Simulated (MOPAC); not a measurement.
**C3H8FN (SMILES CCNCF): AM1**

Aim: the adiabatic ionisation energy of C3H8FN at AM1, from 2 runs. 

The results are computed with MOPAC 23.2.5.

4 further runs of the same task are left out: 4 set aside as unsound or not needed.

### Step 1. The structure to begin with

C3H8FN: 13 atoms, total charge 0, spin state singlet. As SMILES, `CCNCF`. All atoms were displaced at random from a relaxed shape. The run starts from this shape.

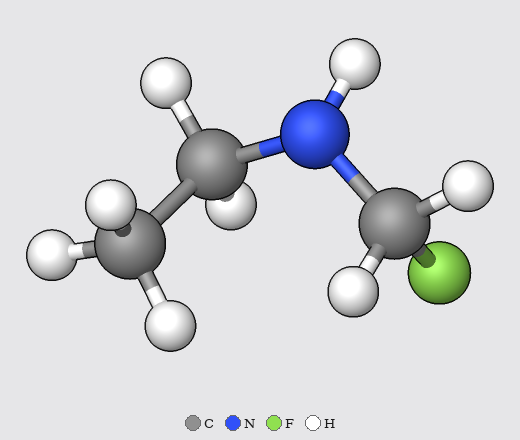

The structure, seen from a chosen angle (carbon grey, nitrogen blue, fluorine green, hydrogen white).

### Step 2. A structure relaxation at AM1

Contents of run.mop:

```
AM1 BONDS MULLIK GNORM=0.01 CYCLES=300 DISP SINGLET AUX(PRECISION=6) T=10M THREADS=1
C3H8FN optimise

C     -1.070885     0.583136     1.036214
C      0.304775     0.828568     0.357710
N      0.944483    -0.410547    -0.026851
C      0.345393    -1.165066    -1.061678
F      0.291241    -0.481121    -2.251360
H     -0.969060    -0.108180     1.862460
H     -1.443664     1.518263     1.394376
H     -1.761629     0.159501     0.330340
H      0.967083     1.323766     1.085849
H      0.181492     1.511613    -0.470405
H      1.940091    -0.280664    -0.189057
H     -0.667961    -1.427369    -0.798402
H      0.963553    -2.059447    -1.241923
```

Command:

```console
mopac run.mop
```

run.out:

```text
MOPAC v23.2.5
AM1 CALCULATION RESULTS
[...]
 *  GNORM      - EXIT WHEN GRADIENT NORM DROPS BELOW 0.010
[...]
           Empirical Formula: C3 H8 N F  =    13 atoms
      MOLECULAR POINT GROUP   :   C1
[...]
 CYCLE:     1 TIME:   0.000 TIME LEFT: 10.00M  GRAD.:   136.403 HEAT: -53.88129
[...]
 CYCLE:    79 TIME:   0.000 TIME LEFT: 10.00M  GRAD.:     0.027 HEAT: -61.14766
[...]
     SCF FIELD WAS ACHIEVED
[...]
                              SUM =        -61.14766 KCAL/MOL = FINAL HEAT OF FORMATION
          TOTAL ENERGY            =      -1186.99436 EV
          ELECTRONIC ENERGY       =      -3806.56563 EV
          CORE-CORE REPULSION     =       2619.57127 EV
          COSMO AREA              =        118.51 SQUARE ANGSTROMS
          COSMO VOLUME            =        104.89 CUBIC ANGSTROMS
          GRADIENT NORM           =          0.02742          =       0.00761 PER ATOM
          IONIZATION POTENTIAL    =         10.065470 EV
          HOMO LUMO ENERGIES (EV) =        -10.065  2.880
          NO. OF FILLED LEVELS    =         16
          MOLECULAR WEIGHT        =         77.1013         POINT GROUP:  C1
[...]
                             CARTESIAN COORDINATES
   1    C       -1.051868558     0.586696448     1.106562312
   2    C        0.264124157     0.812910074     0.379056186
   3    N        0.940032169    -0.408871516    -0.013360478
   4    C        0.330271037    -1.143513142    -1.103243084
   5    F        0.404060166    -0.527438836    -2.352160213
   6    H       -0.914688926    -0.083307546     1.988674425
   7    H       -1.438476365     1.572196955     1.461794117
   8    H       -1.814924909     0.130964607     0.431394149
   9    H        0.959463626     1.369495297     1.071356906
  10    H        0.067740668     1.480005673    -0.511985022
  11    H        1.904667727    -0.218314689    -0.209291302
  12    H       -0.760322257    -1.312241753    -0.864002676
  13    H        0.860107737    -2.139108730    -1.180409893
[...]
              NET ATOMIC CHARGES AND DIPOLE CONTRIBUTIONS
  ATOM NO.   TYPE          CHARGE      No. of ELECS.   s-Pop       p-Pop
    1          C          -0.212717        4.2127     1.22697     2.98575
    2          C          -0.076407        4.0764     1.22389     2.85251
    3          N          -0.326733        5.3267     1.59083     3.73590
    4          C           0.069058        3.9309     1.23362     2.69733
    5          F          -0.204551        7.2046     1.92794     5.27661
    6          H           0.087021        0.9130     0.91298
    7          H           0.076901        0.9231     0.92310
    8          H           0.072815        0.9272     0.92719
    9          H           0.087328        0.9127     0.91267
   10          H           0.061632        0.9384     0.93837
   11          H           0.167355        0.8326     0.83265
   12          H           0.100488        0.8995     0.89951
[...]
 DIPOLE           X         Y         Z       TOTAL
 POINT-CHG.    -0.343    -0.327     1.376     1.456
 HYBRID         0.268     0.578    -0.682     0.933
 SUM           -0.075     0.252     0.695     0.743
[...]
 * JOB ENDED NORMALLY *
[...]
```

It took 0.24 s on 1 thread of Arm Neoverse N1, shared host.

Step by step:

```csv
step,energy from the first frame kept (eV),largest force (eV/Å)
0,0.0000,2.2479
4,-0.2957,0.7836
8,-0.3083,0.1116
12,-0.3111,0.1612
16,-0.3123,0.0227
20,-0.3128,0.0261
24,-0.3134,0.0294
28,-0.3140,0.0205
32,-0.3143,0.0165
36,-0.3144,0.0109
40,-0.3145,0.0180
44,-0.3147,0.0071
48,-0.3147,0.0077
52,-0.3148,0.0136
56,-0.3151,0.0082
60,-0.3146,0.1145
64,-0.3151,0.0200
68,-0.3151,0.0005
72,-0.3151,0.0011
76,-0.3151,0.0024
78,-0.3151,0.0006
```

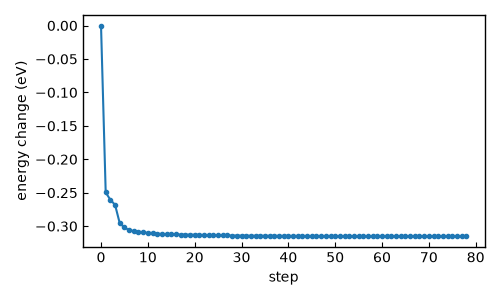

Energy along the run.

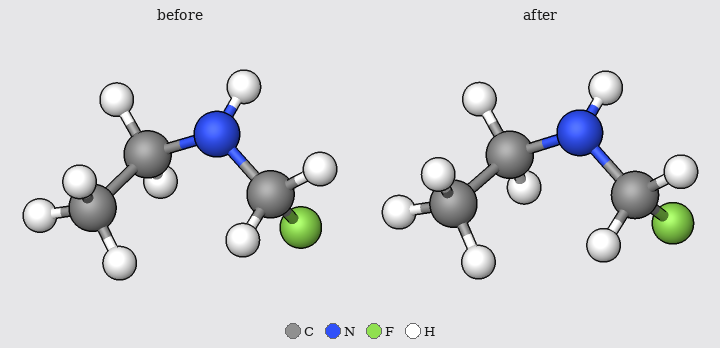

Before and after, at one scale.

After the run. Bond lengths: C1–C2 1.521 Å, C2–N3 1.450 Å, N3–C4 1.449 Å, C4–F5 1.395 Å, C1–H6 1.116 Å, C1–H7 1.117 Å, C1–H8 1.116 Å, C2–H9 1.128 Å, C2–H10 1.130 Å, N3–H11 1.003 Å, C4–H12 1.129 Å, C4–H13 1.130 Å. Some angles: C1–C2–N3 114.0°, C2–N3–C4 115.8°, N3–C4–F5 115.3°, C1–C2–H9 108.3°, C1–C2–H10 108.3°, N3–C2–H9 107.1°, N3–C2–H10 111.4°, C2–C1–H6 111.2°, C2–C1–H7 108.7°, C2–C1–H8 111.3°.

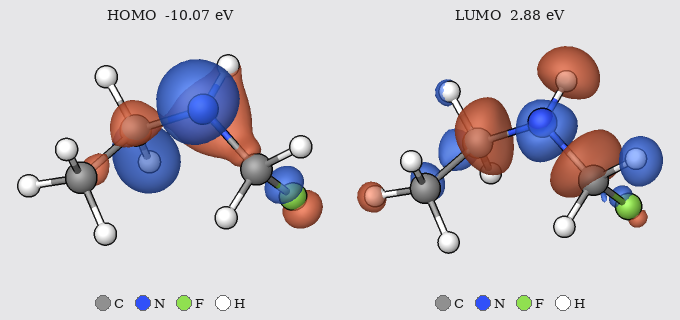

Frontier orbitals of this run, surfaces at ±0.2 Å^-3/2.

### Step 3. The doublet cation: a geometry optimisation at AM1

Contents of mol.mop:

```
AM1 DISP DOUBLET GNORM=0.05 CHARGE=1 CYCLES=300 THREADS=1 AUX(PRECISION=6)
optimise of C3H8FN

C -1.051869 1 0.586696 1 1.106562 1
C 0.264124 1 0.812910 1 0.379056 1
N 0.940032 1 -0.408872 1 -0.013360 1
C 0.330271 1 -1.143513 1 -1.103243 1
F 0.404060 1 -0.527439 1 -2.352160 1
H -0.914689 1 -0.083308 1 1.988674 1
H -1.438476 1 1.572197 1 1.461794 1
H -1.814925 1 0.130965 1 0.431394 1
H 0.959464 1 1.369495 1 1.071357 1
H 0.067741 1 1.480006 1 -0.511985 1
H 1.904668 1 -0.218315 1 -0.209291 1
H -0.760322 1 -1.312242 1 -0.864003 1
H 0.860108 1 -2.139109 1 -1.180410 1
```

Command:

```console
mopac mol.mop
```

mol.out, shortened:

```text
MOPAC v23.2.5
AM1 CALCULATION RESULTS
[...]
 *  GNORM      - EXIT WHEN GRADIENT NORM DROPS BELOW 0.050
[...]
           Empirical Formula: C3 H8 N F  =    13 atoms
      MOLECULAR POINT GROUP   :   C1
[...]
 CYCLE:     1 TIME:   0.008 TIME LEFT:  2.00D  GRAD.:   127.497 HEAT:  154.7831
[...]
 CYCLE:   174 TIME:   0.000 TIME LEFT:  2.00D  GRAD.:     0.043 HEAT:  134.5885
[...]
     SCF FIELD WAS ACHIEVED
[...]
                              SUM =        134.58853 KCAL/MOL = FINAL HEAT OF FORMATION
          TOTAL ENERGY            =      -1178.50643 EV
          ELECTRONIC ENERGY       =      -3773.21557 EV
          CORE-CORE REPULSION     =       2594.70914 EV
          COSMO AREA              =        118.96 SQUARE ANGSTROMS
          COSMO VOLUME            =        104.01 CUBIC ANGSTROMS
          GRADIENT NORM           =          0.04302          =       0.01193 PER ATOM
          IONIZATION POTENTIAL    =         16.642067 EV
          ALPHA SOMO LUMO (EV)    =        -16.642 -5.060
          BETA  SOMO LUMO (EV)    =        -17.381 -7.407
          NO. OF ALPHA ELECTRONS  =         16
          NO. OF BETA  ELECTRONS  =         15
          MOLECULAR WEIGHT        =         77.1013         POINT GROUP:  Cs
[...]
                             CARTESIAN COORDINATES
[...]
              NET ATOMIC CHARGES AND DIPOLE CONTRIBUTIONS
  ATOM NO.   TYPE          CHARGE      No. of ELECS.   s-Pop       p-Pop
    1          C          -0.253355        4.2534     1.23204     3.02131
    2          C          -0.121939        4.1219     1.24513     2.87681
    3          N          -0.029858        5.0299     1.52429     3.50557
    4          C           0.061962        3.9380     1.24788     2.69015
    5          F          -0.092402        7.0924     1.92559     5.16681
    6          H           0.114373        0.8856     0.88563
    7          H           0.150830        0.8492     0.84917
    8          H           0.114773        0.8852     0.88523
    9          H           0.191849        0.8082     0.80815
   10          H           0.191276        0.8087     0.80872
   11          H           0.289810        0.7102     0.71019
   12          H           0.191301        0.8087     0.80870
[...]
                    (S**2)  =    0.761161
[...]
 * JOB ENDED NORMALLY *
[...]
```

Run time: 0.69 s. Hardware: 1 thread of Arm Neoverse N1, shared host.

The path in brief:

```csv
step,energy from the first frame kept (eV),largest force (eV/Å)
0,0.0000,4.1503
7,-0.5260,0.4045
14,-0.5762,0.1270
21,-0.5824,0.0589
28,-0.5865,0.0409
35,-0.5867,0.0367
42,-0.5940,0.2110
49,-0.6378,0.4310
56,-0.7166,0.3577
63,-0.8227,0.1183
70,-0.8478,0.1279
77,-0.8631,0.0798
84,-0.8660,0.1130
91,-0.8681,0.0922
98,-0.8708,0.0719
105,-0.8712,0.0264
112,-0.8714,0.0101
119,-0.8729,0.0800
126,-0.8753,0.0220
133,-0.8750,0.0664
140,-0.8756,0.0068
147,-0.8756,0.0021
154,-0.8756,0.0039
161,-0.8757,0.0013
168,-0.8757,0.0021
173,-0.8757,0.0008
```

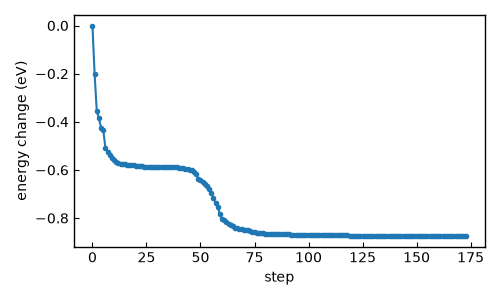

Energy along the run.

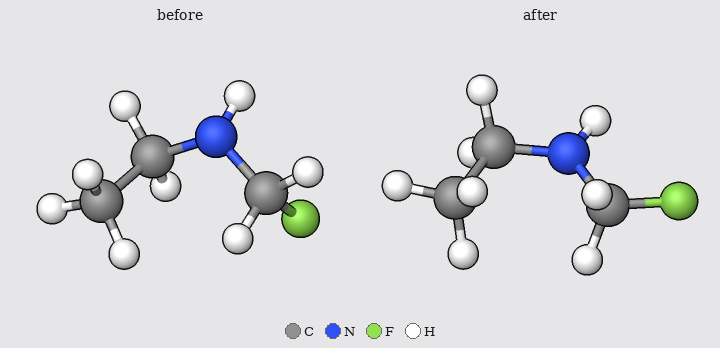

Before and after, at one scale.

After the run. Bond lengths: C1–C2 1.515 Å, C2–N3 1.424 Å, N3–C4 1.451 Å, C4–F5 1.374 Å, C1–H6 1.118 Å, C1–H7 1.122 Å, C1–H8 1.118 Å, C2–H9 1.142 Å, C2–H10 1.142 Å, N3–H11 1.010 Å, C4–H12 1.141 Å, C4–H13 1.141 Å. Some angles: C1–C2–N3 116.9°, C2–N3–C4 122.8°, N3–C4–F5 111.6°, C1–C2–H9 109.9°, C1–C2–H10 109.9°, N3–C2–H9 106.8°, N3–C2–H10 106.9°, C2–C1–H6 111.8°, C2–C1–H7 107.9°, C2–C1–H8 111.8°.

### Step 4. Summary of results

Level: AM1.

```
                                                               quantity           value
                                    run 1, AM1: total energy at the end    -43.62124 Eh
                                              run 1, AM1: dipole moment          0.74 D
                                                run 1, AM1: HOMO energy       -10.06 eV
                                                run 1, AM1: LUMO energy         2.88 eV
                                              run 1, AM1: HOMO–LUMO gap        12.95 eV
                                          run 1, AM1: heat of formation  -61.1 kcal/mol
                                doublet cation: total energy at the end    -43.30931 Eh
                             doublet cation: HOMO energy (over α and β)       -16.64 eV
                             doublet cation: LUMO energy (over α and β)        -7.41 eV
                                      doublet cation: heat of formation  134.6 kcal/mol
                                                   doublet cation: ⟨S²⟩           0.761
adiabatic ionisation energy (to the doublet cation, no zero-point term)        8.488 eV
```

What this shows: The adiabatic ionisation energy (to the doublet cation, no zero-point term) is 8.49 eV (196 kcal/mol). The optimisation (run 1, AM1) took 78 steps and changed the energy by -0.315 eV. Mulliken charges (run 1, AM1) run from -0.43 on N3 to +0.22 on H11. The optimisation (doublet cation) took 173 steps and changed the energy by -0.876 eV.
